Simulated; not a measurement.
**Monolayer of HfS2, 75 atoms**

Wanted: energy, pressure and frontier levels of the defect-free cell (PBEsol, HSE06 and r²SCAN).

All numbers are computed with an electronic-structure code (PAW, plane waves).

### 1 Starting point

75 atoms (25 Hf, 50 S); a = 17.986 Å, b = 17.986 Å, c = 18.000 Å, α = 90.00°, β = 90.00°, γ = 120.00°.

Plan of the steps: (2) PBEsol single point at the Γ point alone, on 1 × NVIDIA GB300 Max-Q with 8 threads of Arm Neoverse-V2; (3) HSE06 single point at the Γ point alone, on 1 × NVIDIA GB300 Max-Q with 8 threads of Arm Neoverse-V2; (4) r²SCAN single point at the Γ point alone, on 1 × NVIDIA GB300 Max-Q with 8 threads of Arm Neoverse-V2.

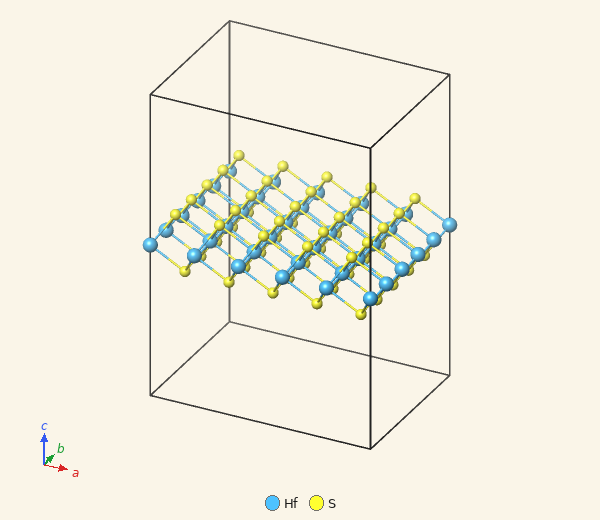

Start, viewed slightly off an axis; hafnium blue, sulfur yellow. Atoms on faces are repeated.

### 2 PBEsol on the given atoms

in.yaml

```yaml
crystal:
  lattice:
    - [17.985761, 0.000000, 0.000000]
    - [-8.992881, 15.576126, 0.000000]
    - [0.000000, 0.000000, 18.000000]
  atoms:
    - { symbol: Hf, position: [0.000000, 0.000000, 0.500000] }
    - { symbol: Hf, position: [0.000000, 0.200000, 0.500000] }
    - { symbol: Hf, position: [0.000000, 0.400000, 0.500000] }
    - { symbol: Hf, position: [0.000000, 0.600000, 0.500000] }
    - { symbol: Hf, position: [0.000000, 0.800000, 0.500000] }
    - { symbol: Hf, position: [0.200000, 0.000000, 0.500000] }
    - { symbol: Hf, position: [0.200000, 0.200000, 0.500000] }
    - { symbol: Hf, position: [0.200000, 0.400000, 0.500000] }
    - { symbol: Hf, position: [0.200000, 0.600000, 0.500000] }
    - { symbol: Hf, position: [0.200000, 0.800000, 0.500000] }
    - { symbol: Hf, position: [0.400000, 0.000000, 0.500000] }
    - { symbol: Hf, position: [0.400000, 0.200000, 0.500000] }
    - { symbol: Hf, position: [0.400000, 0.400000, 0.500000] }
    - { symbol: Hf, position: [0.400000, 0.600000, 0.500000] }
    - { symbol: Hf, position: [0.400000, 0.800000, 0.500000] }
    - { symbol: Hf, position: [0.600000, 0.000000, 0.500000] }
    - { symbol: Hf, position: [0.600000, 0.200000, 0.500000] }
    - { symbol: Hf, position: [0.600000, 0.400000, 0.500000] }
    - { symbol: Hf, position: [0.600000, 0.600000, 0.500000] }
    - { symbol: Hf, position: [0.600000, 0.800000, 0.500000] }
    - { symbol: Hf, position: [0.800000, 0.000000, 0.500000] }
    - { symbol: Hf, position: [0.800000, 0.200000, 0.500000] }
    - { symbol: Hf, position: [0.800000, 0.400000, 0.500000] }
    - { symbol: Hf, position: [0.800000, 0.600000, 0.500000] }
    - { symbol: Hf, position: [0.800000, 0.800000, 0.500000] }
    - { symbol: S, position: [0.066667, 0.133333, 0.580315] }
    - { symbol: S, position: [0.066667, 0.333333, 0.580315] }
    - { symbol: S, position: [0.066667, 0.533333, 0.580315] }
    - { symbol: S, position: [0.066667, 0.733333, 0.580315] }
    - { symbol: S, position: [0.066667, 0.933333, 0.580315] }
    - { symbol: S, position: [0.266667, 0.133333, 0.580315] }
    - { symbol: S, position: [0.266667, 0.333333, 0.580315] }
    - { symbol: S, position: [0.266667, 0.533333, 0.580315] }
    - { symbol: S, position: [0.266667, 0.733333, 0.580315] }
    - { symbol: S, position: [0.266667, 0.933333, 0.580315] }
    - { symbol: S, position: [0.466667, 0.133333, 0.580315] }
    - { symbol: S, position: [0.466667, 0.333333, 0.580315] }
    - { symbol: S, position: [0.466667, 0.533333, 0.580315] }
    - { symbol: S, position: [0.466667, 0.733333, 0.580315] }
    - { symbol: S, position: [0.466667, 0.933333, 0.580315] }
    - { symbol: S, position: [0.666667, 0.133333, 0.580315] }
    - { symbol: S, position: [0.666667, 0.333333, 0.580315] }
    - { symbol: S, position: [0.666667, 0.533333, 0.580315] }
    - { symbol: S, position: [0.666667, 0.733333, 0.580315] }
    - { symbol: S, position: [0.666667, 0.933333, 0.580315] }
    - { symbol: S, position: [0.866667, 0.133333, 0.580315] }
    - { symbol: S, position: [0.866667, 0.333333, 0.580315] }
    - { symbol: S, position: [0.866667, 0.533333, 0.580315] }
    - { symbol: S, position: [0.866667, 0.733333, 0.580315] }
    - { symbol: S, position: [0.866667, 0.933333, 0.580315] }
    - { symbol: S, position: [0.133333, 0.066667, 0.419685] }
    - { symbol: S, position: [0.133333, 0.266667, 0.419685] }
    - { symbol: S, position: [0.133333, 0.466667, 0.419685] }
    - { symbol: S, position: [0.133333, 0.666667, 0.419685] }
    - { symbol: S, position: [0.133333, 0.866667, 0.419685] }
    - { symbol: S, position: [0.333333, 0.066667, 0.419685] }
    - { symbol: S, position: [0.333333, 0.266667, 0.419685] }
    - { symbol: S, position: [0.333333, 0.466667, 0.419685] }
    - { symbol: S, position: [0.333333, 0.666667, 0.419685] }
    - { symbol: S, position: [0.333333, 0.866667, 0.419685] }
    - { symbol: S, position: [0.533333, 0.066667, 0.419685] }
    - { symbol: S, position: [0.533333, 0.266667, 0.419685] }
    - { symbol: S, position: [0.533333, 0.466667, 0.419685] }
    - { symbol: S, position: [0.533333, 0.666667, 0.419685] }
    - { symbol: S, position: [0.533333, 0.866667, 0.419685] }
    - { symbol: S, position: [0.733333, 0.066667, 0.419685] }
    - { symbol: S, position: [0.733333, 0.266667, 0.419685] }
    - { symbol: S, position: [0.733333, 0.466667, 0.419685] }
    - { symbol: S, position: [0.733333, 0.666667, 0.419685] }
    - { symbol: S, position: [0.733333, 0.866667, 0.419685] }
    - { symbol: S, position: [0.933333, 0.066667, 0.419685] }
    - { symbol: S, position: [0.933333, 0.266667, 0.419685] }
    - { symbol: S, position: [0.933333, 0.466667, 0.419685] }
    - { symbol: S, position: [0.933333, 0.666667, 0.419685] }
    - { symbol: S, position: [0.933333, 0.866667, 0.419685] }
kpoints:
  mp_grid: { grid: [1, 1, 1] }
hamiltonian:
  xc: pbesol
scf:
  occupations: { method: fermi_dirac, width: 0.01 }
output:
  forces: true
  eigenvalues: true
  stress: true
  populations: true
  eigenstates: { kpoints: [[0, 0, 0]], e_range: [-6.0, 6.0], localisation: true }
```

From the report of the run (the log itself wasn't saved):

```
                   item             value
            plane waves             98323
               k points                 1
                  bands               570
              electrons               950
         SCF iterations                 8
       free energy (eV)      -434312.6189
E at zero smearing (eV)      -434312.6189
      Fermi energy (eV)            -0.674
   largest force (eV/Å)  0.018 on atom 26
         pressure (GPa)              0.07
```

Wall time 9.7 s (1 × NVIDIA GB300 Max-Q with 8 threads of Arm Neoverse-V2, shared host); peak host memory 4.3 GiB.

Top filled level -1.244 eV, lowest empty level -0.094 eV: 1.15 eV apart at the Γ point alone.

The states next to the gap (eigenstates.tsv), from the top filled level:

```
level (eV)  spin  filling  atoms sharing it  main element  its share  largest atom
      0.00  both     2.00              56.2             S       0.94             –
      0.00  both     2.00              56.2             S       0.94             –
      1.15  both     0.00              40.7            Hf       0.57             –
      1.15  both     0.00              40.7            Hf       0.57             –
      1.15  both     0.00              41.8            Hf       0.57             –
      1.15  both     0.00              43.0            Hf       0.57             –
      1.15  both     0.00              43.4            Hf       0.57             –
      1.15  both     0.00              44.4            Hf       0.57             –
```

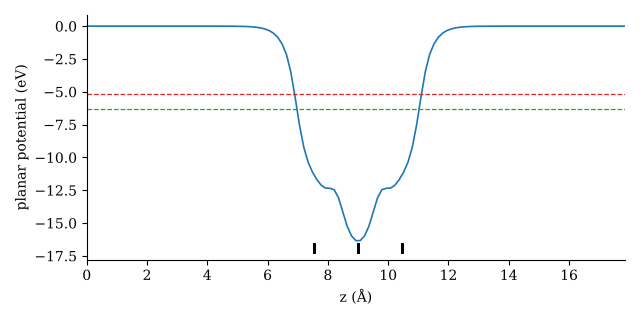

Planar mean of the electrostatic potential energy along c, from the vacuum level; ticks mark the atoms, dashed lines the top filled and lowest empty levels.

The top filled level lies 6.28 eV and the lowest empty level 5.13 eV below the vacuum level.

### 3 HSE06 on the same atoms

in.yaml, as its differences from that of step 2:

```diff
@@ -84,3 +84,3 @@
 hamiltonian:
-  xc: pbesol
+  xc: hse06
 scf:
@@ -90,3 +90,2 @@
   eigenvalues: true
-  stress: true
   populations: true
```

Only the run's report was kept, not its log:

```
                   item             value
            plane waves             98323
               k points                 1
                  bands               570
              electrons               950
         SCF iterations                22
   outer exchange loops                 3
       free energy (eV)      -438296.2342
E at zero smearing (eV)      -438296.2342
      Fermi energy (eV)            -0.806
   largest force (eV/Å)  0.129 on atom 26
```

Wall time 3.2 min (1 × NVIDIA GB300 Max-Q with 8 threads of Arm Neoverse-V2, shared host); peak host memory 14 GiB.

At the Γ point alone the filled levels end at -1.849 eV and the empty ones begin at 0.248 eV, a spacing of 2.10 eV.

The states next to the gap (eigenstates.tsv), from the top filled level:

```
level (eV)  spin  filling  atoms sharing it  main element  its share  largest atom
      0.00  both     2.00              56.5             S       0.94             –
      0.00  both     2.00              56.5             S       0.94             –
      2.10  both     0.00              40.3            Hf       0.57             –
      2.10  both     0.00              40.4            Hf       0.57             –
      2.10  both     0.00              41.9            Hf       0.57             –
      2.10  both     0.00              42.2            Hf       0.57             –
      2.10  both     0.00              47.2            Hf       0.57             –
      2.10  both     0.00              48.4            Hf       0.57             –
```

The top filled level lies 6.94 eV and the lowest empty level 4.85 eV below the vacuum level.

### 4 r²SCAN single point

in.yaml, as its differences from that of step 3:

```diff
@@ -84,3 +84,3 @@
 hamiltonian:
-  xc: hse06
+  xc: r2scan
 scf:
```

From the report of the run (the log itself wasn't saved):

```
                   item             value
            plane waves            128189
               k points                 1
                  bands               570
              electrons               950
         SCF iterations                 8
       free energy (eV)      -438750.4220
E at zero smearing (eV)      -438750.4220
      Fermi energy (eV)            -0.738
   largest force (eV/Å)  0.102 on atom 26
```

It took 16 s on 1 × NVIDIA GB300 Max-Q with 8 threads of Arm Neoverse-V2, shared host; peak host memory 11 GiB.

At the Γ point alone the filled levels end at -1.530 eV and the empty ones begin at 0.065 eV, a spacing of 1.59 eV.

The states next to the gap (eigenstates.tsv), from the top filled level:

```
level (eV)  spin  filling  atoms sharing it  main element  its share  largest atom
      0.00  both     2.00              56.4             S       0.94             –
      0.00  both     2.00              56.4             S       0.94             –
      1.59  both     0.00              39.7            Hf       0.58             –
      1.59  both     0.00              39.7            Hf       0.58             –
      1.59  both     0.00              39.8            Hf       0.58             –
      1.59  both     0.00              39.8            Hf       0.58             –
      1.59  both     0.00              39.8            Hf       0.58             –
      1.59  both     0.00              39.8            Hf       0.58             –
```

The top filled level lies 6.61 eV and the lowest empty level 5.02 eV below the vacuum level.

### 5 What came out

| level | time | top filled to lowest empty (eV) | top filled below vacuum (eV) | energy (eV/atom) | pressure (GPa) |
| --- | --- | --- | --- | --- | --- |
| PBEsol | 9.7 s (GPU) | 1.15 | 6.28 | -5790.8349 | 0.07 |
| HSE06 | 3.2 min (GPU) | 2.10 | 6.94 | -5843.9498 | - |
| r²SCAN | 16 s (GPU) | 1.59 | 6.61 | -5850.0056 | - |

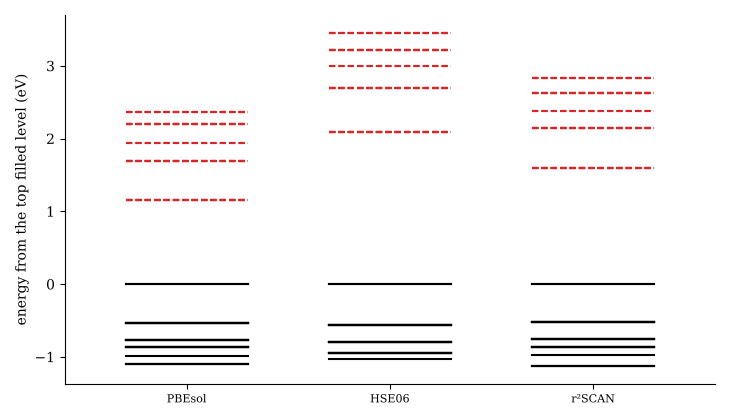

Levels near the gap by PBEsol, HSE06, r²SCAN: filled black, empty red and dashed.

**What this shows.** At the same k points, PBEsol gives a spacing 0.95 eV smaller and r²SCAN gives a spacing 0.50 eV smaller than the 2.10 eV of HSE06. The price of HSE06 is about 20 times the time of PBEsol here. With one k point the spacing samples only the states that fold onto it, so it can exceed the gap over the zone.
